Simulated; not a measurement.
# Molecular dynamics, with input and output: CH8Ge (part 1 of 4)

CH8Ge, computed with RKS B3LYP-D4/def2-SVP.

It belongs to a series of runs on one base structure; here: dynamics from the highest image of the converged band. Figures and captions count atoms from 1; the log counts them from 0 in places.

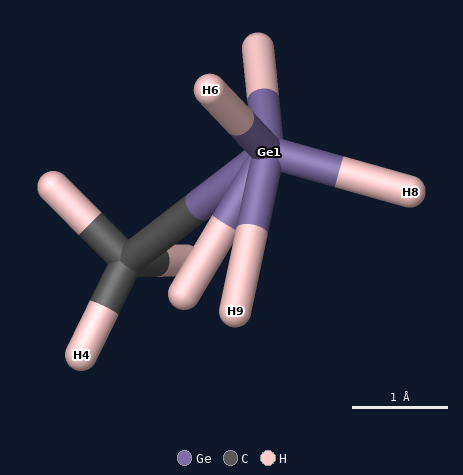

**Figure 1.** The structure as given in the input (stick view, seen at a tilt; atoms are numbered from 1 in the order of the input). Sticks mark near contacts.

### The input
```yaml
crystal:
  periodic: [false, false, false]
  atoms:
    - { symbol: Ge, position_ang: [0.083926, -0.254975, -0.025792] }
    - { symbol: C, position_ang: [0.015058, -0.046432, 2.297272] }
    - { symbol: H, position_ang: [-1.074172, 0.052701, 2.409061] }
    - { symbol: H, position_ang: [0.404015, -0.698703, 3.102785] }
    - { symbol: H, position_ang: [0.509822, 0.933328, 2.360316] }
    - { symbol: H, position_ang: [1.438138, 0.064176, -0.685341] }
    - { symbol: H, position_ang: [-0.688468, 1.125434, 0.043834] }
    - { symbol: H, position_ang: [-0.896765, -1.223972, -0.716669] }
    - { symbol: H, position_ang: [0.919916, -1.807116, 0.697048] }
    - { symbol: H, position_ang: [0.528031, -1.04874, 1.465784] }
basis:
  gaussian: { orbitals: def2-SVP }
hamiltonian:
  xc: b3lyp
  dispersion: d4
md:
  timestep: 0.5
  n_steps: 200
  ensemble: nve
  temperature: 300.0
  initial_velocities: maxwell_boltzmann
  seed: 4403
```

Machine: 2 threads of Arm Neoverse V1, 24 GiB of memory available, shared host.

Run as:
```bash
dft run input.yaml --threads 2 --pin off --max-ram 3072MiB --backend cpu --events-out ev --progress --plain --runs-dir out
```

### Log
```
Engine: dft, aarch64-unknown-linux-gnu
Functional definition: B3LYP
  parameter a0 = 0.2
  parameter ax = 0.72
  parameter ac = 0.81
  exchange = (1 - a0 - ax)*slater_x + ax*b88_x + a0*exact_x
  correlation = (1 - ac)*vwn_rpa_c + ac*lyp_c
954 factors; integrals over basis functions are off by at most 3.0e-4 eV
mean field evaluation 1: about -57670.0382 eV, gradient 4.7e1 eV
mean field evaluation 2: about -57664.3691 eV, gradient 6.1e1 eV
mean field evaluation 4: about -57674.9972 eV, gradient 1.6e0 eV
mean field evaluation 8: about -57675.0075 eV, gradient 6.7e-2 eV
mean field -57675.00754562 eV, -2119.5174337774 hartree, gradient 3.8e-5 eV, S^2 0.000000; 0 other end points of the search recorded, 0 dependent functions left out
the calculation of the forces begins
reference -57675.00779409 eV, -2119.5174429085 hartree; 23, 23 occupied and 63, 63 virtual orbitals, 954 factors
md step     0: t =     0.00 fs  T =   300.0 K  F+E_penalty+E_count = -57675.24301552 eV  E_kin = 0.310224 eV  conserved = -57674.93279153 eV  (24 SCF iters)
these checks for a lower state are left out or cut short: starts, cluster_reference, orbital_swaps, neighbouring_geometries, increment
954 factors; integrals over basis functions are off by at most 3.1e-4 eV
mean field evaluation 16: about -57674.9957 eV, gradient 9.8e-1 eV
mean field -57675.00316990 eV, -2119.5172729726 hartree, gradient 2.8e-5 eV, S^2 0.000000; 0 other end points of the search recorded, 0 dependent functions left out
the calculation of the forces begins
reference -57675.00341831 eV, -2119.5172821015 hartree; 23, 23 occupied and 63, 63 virtual orbitals, 954 factors
md step     1: t =     0.50 fs  T =   297.0 K  F+E_penalty+E_count = -57675.23992214 eV  E_kin = 0.307170 eV  conserved = -57674.93275232 eV  (24 SCF iters, 3 dispersion substeps)
[... from here on the SCF iterations and repeated set-up lines of each step are left out, up to the last step ...]
md step     2: t =     1.00 fs  T =   288.5 K  F+E_penalty+E_count = -57675.23102312 eV  E_kin = 0.298371 eV  conserved = -57674.93265174 eV  (24 SCF iters, 3 dispersion substeps)
md step     3: t =     1.50 fs  T =   276.0 K  F+E_penalty+E_count = -57675.21790508 eV  E_kin = 0.285407 eV  conserved = -57674.93249795 eV  (24 SCF iters, 3 dispersion substeps)
md step     4: t =     2.00 fs  T =   261.8 K  F+E_penalty+E_count = -57675.20303961 eV  E_kin = 0.270737 eV  conserved = -57674.93230302 eV  (24 SCF iters, 3 dispersion substeps)
md step     5: t =     2.50 fs  T =   249.0 K  F+E_penalty+E_count = -57675.18959238 eV  E_kin = 0.257514 eV  conserved = -57674.93207845 eV  (24 SCF iters, 3 dispersion substeps)
md step     6: t =     3.00 fs  T =   241.2 K  F+E_penalty+E_count = -57675.18124027 eV  E_kin = 0.249408 eV  conserved = -57674.93183249 eV  (24 SCF iters, 3 dispersion substeps)
md step     7: t =     3.50 fs  T =   242.2 K  F+E_penalty+E_count = -57675.18203354 eV  E_kin = 0.250463 eV  conserved = -57674.93157017 eV  (24 SCF iters, 3 dispersion substeps)
md step     8: t =     4.00 fs  T =   256.3 K  F+E_penalty+E_count = -57675.19628921 eV  E_kin = 0.264992 eV  conserved = -57674.93129766 eV  (24 SCF iters, 3 dispersion substeps)
md step     9: t =     4.50 fs  T =   287.6 K  F+E_penalty+E_count = -57675.22843984 eV  E_kin = 0.297406 eV  conserved = -57674.93103395 eV  (23 SCF iters, 3 dispersion substeps)
md step    10: t =     5.00 fs  T =   340.3 K  F+E_penalty+E_count = -57675.28271052 eV  E_kin = 0.351876 eV  conserved = -57674.93083412 eV  (23 SCF iters, 3 dispersion substeps)
md step    11: t =     5.50 fs  T =   417.3 K  F+E_penalty+E_count = -57675.36230722 eV  E_kin = 0.431476 eV  conserved = -57674.93083154 eV  (23 SCF iters, 3 dispersion substeps)
md step    12: t =     6.00 fs  T =   518.0 K  F+E_penalty+E_count = -57675.46696500 eV  E_kin = 0.535652 eV  conserved = -57674.93131263 eV  (23 SCF iters, 3 dispersion substeps)
md step    13: t =     6.50 fs  T =   632.7 K  F+E_penalty+E_count = -57675.58665768 eV  E_kin = 0.654287 eV  conserved = -57674.93237043 eV  (23 SCF iters, 3 dispersion substeps)
md step    14: t =     7.00 fs  T =   755.4 K  F+E_penalty+E_count = -57675.71548274 eV  E_kin = 0.781113 eV  conserved = -57674.93436934 eV  (23 SCF iters, 3 dispersion substeps)
md step    15: t =     7.50 fs  T =   865.8 K  F+E_penalty+E_count = -57675.83259261 eV  E_kin = 0.895325 eV  conserved = -57674.93726724 eV  (23 SCF iters, 3 dispersion substeps)
md step    16: t =     8.00 fs  T =   929.8 K  F+E_penalty+E_count = -57675.90005108 eV  E_kin = 0.961443 eV  conserved = -57674.93860817 eV  (23 SCF iters, 3 dispersion substeps)
md step    17: t =     8.50 fs  T =   946.3 K  F+E_penalty+E_count = -57675.91339747 eV  E_kin = 0.978515 eV  conserved = -57674.93488238 eV  (23 SCF iters, 3 dispersion substeps)
md step    18: t =     9.00 fs  T =   979.1 K  F+E_penalty+E_count = -57675.94057302 eV  E_kin = 1.012507 eV  conserved = -57674.92806643 eV  (23 SCF iters, 3 dispersion substeps)
md step    19: t =     9.50 fs  T =  1114.5 K  F+E_penalty+E_count = -57676.08067266 eV  E_kin = 1.152437 eV  conserved = -57674.92823575 eV  (23 SCF iters, 3 dispersion substeps)
md step    20: t =    10.00 fs  T =  1348.3 K  F+E_penalty+E_count = -57676.33011630 eV  E_kin = 1.394260 eV  conserved = -57674.93585607 eV  (24 SCF iters, 3 dispersion substeps)
md step    21: t =    10.50 fs  T =  1583.2 K  F+E_penalty+E_count = -57676.57784330 eV  E_kin = 1.637187 eV  conserved = -57674.94065616 eV  (24 SCF iters, 3 dispersion substeps)
md step    22: t =    11.00 fs  T =  1743.2 K  F+E_penalty+E_count = -57676.74238828 eV  E_kin = 1.802573 eV  conserved = -57674.93981520 eV  (24 SCF iters, 3 dispersion substeps)
md step    23: t =    11.50 fs  T =  1826.8 K  F+E_penalty+E_count = -57676.82568172 eV  E_kin = 1.889061 eV  conserved = -57674.93662049 eV  (24 SCF iters, 3 dispersion substeps)
md step    24: t =    12.00 fs  T =  1879.0 K  F+E_penalty+E_count = -57676.87764142 eV  E_kin = 1.943078 eV  conserved = -57674.93456392 eV  (23 SCF iters, 3 dispersion substeps)
md step    25: t =    12.50 fs  T =  1919.4 K  F+E_penalty+E_count = -57676.91728165 eV  E_kin = 1.984865 eV  conserved = -57674.93241681 eV  (23 SCF iters, 3 dispersion substeps)
md step    26: t =    13.00 fs  T =  1970.2 K  F+E_penalty+E_count = -57676.96834468 eV  E_kin = 2.037322 eV  conserved = -57674.93102283 eV  (24 SCF iters, 3 dispersion substeps)
md step    27: t =    13.50 fs  T =  2059.3 K  F+E_penalty+E_count = -57677.06015524 eV  E_kin = 2.129483 eV  conserved = -57674.93067264 eV  (24 SCF iters, 3 dispersion substeps)
md step    28: t =    14.00 fs  T =  2193.1 K  F+E_penalty+E_count = -57677.19907715 eV  E_kin = 2.267801 eV  conserved = -57674.93127645 eV  (24 SCF iters, 3 dispersion substeps)
md step    29: t =    14.50 fs  T =  2358.6 K  F+E_penalty+E_count = -57677.37225173 eV  E_kin = 2.438951 eV  conserved = -57674.93330043 eV  (23 SCF iters, 3 dispersion substeps)
md step    30: t =    15.00 fs  T =  2522.1 K  F+E_penalty+E_count = -57677.54325054 eV  E_kin = 2.608017 eV  conserved = -57674.93523340 eV  (23 SCF iters, 3 dispersion substeps)
md step    31: t =    15.50 fs  T =  2665.5 K  F+E_penalty+E_count = -57677.69536762 eV  E_kin = 2.756366 eV  conserved = -57674.93900132 eV  (22 SCF iters, 3 dispersion substeps)
md step    32: t =    16.00 fs  T =  2740.9 K  F+E_penalty+E_count = -57677.77637049 eV  E_kin = 2.834329 eV  conserved = -57674.94204165 eV  (23 SCF iters, 3 dispersion substeps)
md step    33: t =    16.50 fs  T =  2715.6 K  F+E_penalty+E_count = -57677.74762550 eV  E_kin = 2.808099 eV  conserved = -57674.93952678 eV  (23 SCF iters, 3 dispersion substeps)
md step    34: t =    17.00 fs  T =  2642.3 K  F+E_penalty+E_count = -57677.66242526 eV  E_kin = 2.732341 eV  conserved = -57674.93008453 eV  (23 SCF iters, 3 dispersion substeps)
md step    35: t =    17.50 fs  T =  2646.7 K  F+E_penalty+E_count = -57677.66242742 eV  E_kin = 2.736884 eV  conserved = -57674.92554379 eV  (23 SCF iters, 3 dispersion substeps)
md step    36: t =    18.00 fs  T =  2782.0 K  F+E_penalty+E_count = -57677.81022946 eV  E_kin = 2.876792 eV  conserved = -57674.93343775 eV  (23 SCF iters, 3 dispersion substeps)
md step    37: t =    18.50 fs  T =  2953.5 K  F+E_penalty+E_count = -57677.99508477 eV  E_kin = 3.054111 eV  conserved = -57674.94097360 eV  (23 SCF iters, 3 dispersion substeps)
md step    38: t =    19.00 fs  T =  3051.6 K  F+E_penalty+E_count = -57678.09656157 eV  E_kin = 3.155609 eV  conserved = -57674.94095255 eV  (23 SCF iters, 3 dispersion substeps)
md step    39: t =    19.50 fs  T =  3057.9 K  F+E_penalty+E_count = -57678.09933201 eV  E_kin = 3.162110 eV  conserved = -57674.93722171 eV  (23 SCF iters, 3 dispersion substeps)
md step    40: t =    20.00 fs  T =  3019.1 K  F+E_penalty+E_count = -57678.05619503 eV  E_kin = 3.121954 eV  conserved = -57674.93424141 eV  (22 SCF iters, 3 dispersion substeps)
md step    41: t =    20.50 fs  T =  2971.5 K  F+E_penalty+E_count = -57678.00458298 eV  E_kin = 3.072753 eV  conserved = -57674.93182959 eV  (22 SCF iters, 3 dispersion substeps)
md step    42: t =    21.00 fs  T =  2943.0 K  F+E_penalty+E_count = -57677.97377334 eV  E_kin = 3.043276 eV  conserved = -57674.93049771 eV  (23 SCF iters, 3 dispersion substeps)
md step    43: t =    21.50 fs  T =  2959.7 K  F+E_penalty+E_count = -57677.99088637 eV  E_kin = 3.060585 eV  conserved = -57674.93030168 eV  (21 SCF iters, 3 dispersion substeps)
md step    44: t =    22.00 fs  T =  3025.8 K  F+E_penalty+E_count = -57678.06003610 eV  E_kin = 3.128949 eV  conserved = -57674.93108721 eV  (23 SCF iters, 3 dispersion substeps)
md step    45: t =    22.50 fs  T =  3126.8 K  F+E_penalty+E_count = -57678.16648225 eV  E_kin = 3.233344 eV  conserved = -57674.93313851 eV  (22 SCF iters, 3 dispersion substeps)
md step    46: t =    23.00 fs  T =  3230.5 K  F+E_penalty+E_count = -57678.27623783 eV  E_kin = 3.340598 eV  conserved = -57674.93563981 eV  (23 SCF iters, 3 dispersion substeps)
md step    47: t =    23.50 fs  T =  3307.7 K  F+E_penalty+E_count = -57678.35996731 eV  E_kin = 3.420380 eV  conserved = -57674.93958734 eV  (22 SCF iters, 3 dispersion substeps)
md step    48: t =    24.00 fs  T =  3306.4 K  F+E_penalty+E_count = -57678.36126114 eV  E_kin = 3.419056 eV  conserved = -57674.94220553 eV  (23 SCF iters, 3 dispersion substeps)
md step    49: t =    24.50 fs  T =  3204.1 K  F+E_penalty+E_count = -57678.25188837 eV  E_kin = 3.313294 eV  conserved = -57674.93859460 eV  (22 SCF iters, 3 dispersion substeps)
md step    50: t =    25.00 fs  T =  3068.2 K  F+E_penalty+E_count = -57678.10146305 eV  E_kin = 3.172732 eV  conserved = -57674.92873095 eV  (23 SCF iters, 3 dispersion substeps)
md step    51: t =    25.50 fs  T =  3026.6 K  F+E_penalty+E_count = -57678.05563297 eV  E_kin = 3.129745 eV  conserved = -57674.92588801 eV  (23 SCF iters, 3 dispersion substeps)
md step    52: t =    26.00 fs  T =  3112.9 K  F+E_penalty+E_count = -57678.15375421 eV  E_kin = 3.218963 eV  conserved = -57674.93479140 eV  (23 SCF iters, 3 dispersion substeps)
md step    53: t =    26.50 fs  T =  3218.9 K  F+E_penalty+E_count = -57678.27003500 eV  E_kin = 3.328586 eV  conserved = -57674.94144914 eV  (23 SCF iters, 3 dispersion substeps)
md step    54: t =    27.00 fs  T =  3243.6 K  F+E_penalty+E_count = -57678.29475159 eV  E_kin = 3.354164 eV  conserved = -57674.94058738 eV  (22 SCF iters, 3 dispersion substeps)
md step    55: t =    27.50 fs  T =  3180.2 K  F+E_penalty+E_count = -57678.22523915 eV  E_kin = 3.288578 eV  conserved = -57674.93666164 eV  (22 SCF iters, 3 dispersion substeps)
md step    56: t =    28.00 fs  T =  3076.9 K  F+E_penalty+E_count = -57678.11530402 eV  E_kin = 3.181744 eV  conserved = -57674.93356027 eV  (22 SCF iters, 3 dispersion substeps)
md step    57: t =    28.50 fs  T =  2974.4 K  F+E_penalty+E_count = -57678.00706676 eV  E_kin = 3.075757 eV  conserved = -57674.93130963 eV  (23 SCF iters, 3 dispersion substeps)
md step    58: t =    29.00 fs  T =  2904.1 K  F+E_penalty+E_count = -57677.93338783 eV  E_kin = 3.003080 eV  conserved = -57674.93030738 eV  (23 SCF iters, 3 dispersion substeps)
md step    59: t =    29.50 fs  T =  2884.3 K  F+E_penalty+E_count = -57677.91296540 eV  E_kin = 2.982630 eV  conserved = -57674.93033589 eV  (23 SCF iters, 3 dispersion substeps)
md step    60: t =    30.00 fs  T =  2914.9 K  F+E_penalty+E_count = -57677.94559337 eV  E_kin = 3.014242 eV  conserved = -57674.93135115 eV  (23 SCF iters, 3 dispersion substeps)
md step    61: t =    30.50 fs  T =  2978.3 K  F+E_penalty+E_count = -57678.01338706 eV  E_kin = 3.079820 eV  conserved = -57674.93356721 eV  (23 SCF iters, 3 dispersion substeps)
md step    62: t =    31.00 fs  T =  3042.4 K  F+E_penalty+E_count = -57678.08277620 eV  E_kin = 3.146108 eV  conserved = -57674.93666780 eV  (22 SCF iters, 3 dispersion substeps)
md step    63: t =    31.50 fs  T =  3065.4 K  F+E_penalty+E_count = -57678.11061370 eV  E_kin = 3.169892 eV  conserved = -57674.94072193 eV  (22 SCF iters, 3 dispersion substeps)
md step    64: t =    32.00 fs  T =  2996.4 K  F+E_penalty+E_count = -57678.04075592 eV  E_kin = 3.098500 eV  conserved = -57674.94225593 eV  (21 SCF iters, 3 dispersion substeps)
md step    65: t =    32.50 fs  T =  2832.4 K  F+E_penalty+E_count = -57677.86540314 eV  E_kin = 2.928945 eV  conserved = -57674.93645813 eV  (21 SCF iters, 3 dispersion substeps)
md step    66: t =    33.00 fs  T =  2666.3 K  F+E_penalty+E_count = -57677.68392110 eV  E_kin = 2.757177 eV  conserved = -57674.92674383 eV  (22 SCF iters, 3 dispersion substeps)
md step    67: t =    33.50 fs  T =  2618.6 K  F+E_penalty+E_count = -57677.63546374 eV  E_kin = 2.707821 eV  conserved = -57674.92764293 eV  (23 SCF iters, 3 dispersion substeps)
md step    68: t =    34.00 fs  T =  2679.1 K  F+E_penalty+E_count = -57677.70791642 eV  E_kin = 2.770446 eV  conserved = -57674.93747074 eV  (23 SCF iters, 3 dispersion substeps)
md step    69: t =    34.50 fs  T =  2723.9 K  F+E_penalty+E_count = -57677.75876265 eV  E_kin = 2.816757 eV  conserved = -57674.94200531 eV  (21 SCF iters, 3 dispersion substeps)
md step    70: t =    35.00 fs  T =  2674.9 K  F+E_penalty+E_count = -57677.70583771 eV  E_kin = 2.766106 eV  conserved = -57674.93973215 eV  (21 SCF iters, 3 dispersion substeps)
md step    71: t =    35.50 fs  T =  2546.7 K  F+E_penalty+E_count = -57677.56913572 eV  E_kin = 2.633538 eV  conserved = -57674.93559742 eV  (21 SCF iters, 3 dispersion substeps)
md step    72: t =    36.00 fs  T =  2392.1 K  F+E_penalty+E_count = -57677.40620160 eV  E_kin = 2.473667 eV  conserved = -57674.93253420 eV  (23 SCF iters, 3 dispersion substeps)
md step    73: t =    36.50 fs  T =  2253.2 K  F+E_penalty+E_count = -57677.26055913 eV  E_kin = 2.330035 eV  conserved = -57674.93052376 eV  (23 SCF iters, 3 dispersion substeps)
md step    74: t =    37.00 fs  T =  2160.8 K  F+E_penalty+E_count = -57677.16412336 eV  E_kin = 2.234419 eV  conserved = -57674.92970423 eV  (23 SCF iters, 3 dispersion substeps)
md step    75: t =    37.50 fs  T =  2128.7 K  F+E_penalty+E_count = -57677.13113627 eV  E_kin = 2.201283 eV  conserved = -57674.92985335 eV  (23 SCF iters, 3 dispersion substeps)
md step    76: t =    38.00 fs  T =  2154.5 K  F+E_penalty+E_count = -57677.15896181 eV  E_kin = 2.227917 eV  conserved = -57674.93104472 eV  (22 SCF iters, 3 dispersion substeps)
md step    77: t =    38.50 fs  T =  2218.1 K  F+E_penalty+E_count = -57677.22711880 eV  E_kin = 2.293690 eV  conserved = -57674.93342887 eV  (22 SCF iters, 3 dispersion substeps)
md step    78: t =    39.00 fs  T =  2285.9 K  F+E_penalty+E_count = -57677.30083529 eV  E_kin = 2.363822 eV  conserved = -57674.93701297 eV  (21 SCF iters, 3 dispersion substeps)
md step    79: t =    39.50 fs  T =  2309.8 K  F+E_penalty+E_count = -57677.32924713 eV  E_kin = 2.388510 eV  conserved = -57674.94073727 eV  (21 SCF iters, 3 dispersion substeps)
md step    80: t =    40.00 fs  T =  2247.9 K  F+E_penalty+E_count = -57677.26485307 eV  E_kin = 2.324464 eV  conserved = -57674.94038858 eV  (22 SCF iters, 3 dispersion substeps)
md step    81: t =    40.50 fs  T =  2125.3 K  F+E_penalty+E_count = -57677.12995028 eV  E_kin = 2.197704 eV  conserved = -57674.93224615 eV  (21 SCF iters, 3 dispersion substeps)
md step    82: t =    41.00 fs  T =  2058.4 K  F+E_penalty+E_count = -57677.05307005 eV  E_kin = 2.128538 eV  conserved = -57674.92453241 eV  (22 SCF iters, 3 dispersion substeps)
md step    83: t =    41.50 fs  T =  2139.1 K  F+E_penalty+E_count = -57677.14182428 eV  E_kin = 2.211962 eV  conserved = -57674.92986258 eV  (23 SCF iters, 3 dispersion substeps)
md step    84: t =    42.00 fs  T =  2304.8 K  F+E_penalty+E_count = -57677.32265360 eV  E_kin = 2.383351 eV  conserved = -57674.93930231 eV  (21 SCF iters, 3 dispersion substeps)
md step    85: t =    42.50 fs  T =  2428.4 K  F+E_penalty+E_count = -57677.45259207 eV  E_kin = 2.511192 eV  conserved = -57674.94139980 eV  (23 SCF iters, 3 dispersion substeps)
md step    86: t =    43.00 fs  T =  2461.2 K  F+E_penalty+E_count = -57677.48328689 eV  E_kin = 2.545086 eV  conserved = -57674.93820090 eV  (23 SCF iters, 3 dispersion substeps)
md step    87: t =    43.50 fs  T =  2434.2 K  F+E_penalty+E_count = -57677.45157246 eV  E_kin = 2.517181 eV  conserved = -57674.93439133 eV  (23 SCF iters, 3 dispersion substeps)
md step    88: t =    44.00 fs  T =  2397.6 K  F+E_penalty+E_count = -57677.41110590 eV  E_kin = 2.479284 eV  conserved = -57674.93182225 eV  (24 SCF iters, 3 dispersion substeps)
md step    89: t =    44.50 fs  T =  2387.2 K  F+E_penalty+E_count = -57677.39899213 eV  E_kin = 2.468579 eV  conserved = -57674.93041351 eV  (24 SCF iters, 3 dispersion substeps)
md step    90: t =    45.00 fs  T =  2426.0 K  F+E_penalty+E_count = -57677.43874040 eV  E_kin = 2.508643 eV  conserved = -57674.93009772 eV  (24 SCF iters, 3 dispersion substeps)
md step    91: t =    45.50 fs  T =  2519.3 K  F+E_penalty+E_count = -57677.53589858 eV  E_kin = 2.605176 eV  conserved = -57674.93072281 eV  (24 SCF iters, 3 dispersion substeps)
md step    92: t =    46.00 fs  T =  2656.8 K  F+E_penalty+E_count = -57677.67980393 eV  E_kin = 2.747358 eV  conserved = -57674.93244582 eV  (24 SCF iters, 3 dispersion substeps)
md step    93: t =    46.50 fs  T =  2811.1 K  F+E_penalty+E_count = -57677.84221313 eV  E_kin = 2.906932 eV  conserved = -57674.93528077 eV  (24 SCF iters, 3 dispersion substeps)
md step    94: t =    47.00 fs  T =  2942.3 K  F+E_penalty+E_count = -57677.98189361 eV  E_kin = 3.042605 eV  conserved = -57674.93928898 eV  (24 SCF iters, 3 dispersion substeps)
md step    95: t =    47.50 fs  T =  2997.8 K  F+E_penalty+E_count = -57678.04228072 eV  E_kin = 3.100000 eV  conserved = -57674.94228101 eV  (23 SCF iters, 3 dispersion substeps)
md step    96: t =    48.00 fs  T =  2950.6 K  F+E_penalty+E_count = -57677.99057997 eV  E_kin = 3.051150 eV  conserved = -57674.93943026 eV  (23 SCF iters, 3 dispersion substeps)
md step    97: t =    48.50 fs  T =  2858.7 K  F+E_penalty+E_count = -57677.88580017 eV  E_kin = 2.956151 eV  conserved = -57674.92964925 eV  (23 SCF iters, 3 dispersion substeps)
md step    98: t =    49.00 fs  T =  2851.1 K  F+E_penalty+E_count = -57677.87380883 eV  E_kin = 2.948273 eV  conserved = -57674.92553587 eV  (23 SCF iters, 3 dispersion substeps)
md step    99: t =    49.50 fs  T =  2975.7 K  F+E_penalty+E_count = -57678.01114740 eV  E_kin = 3.077151 eV  conserved = -57674.93399632 eV  (23 SCF iters, 3 dispersion substeps)
```
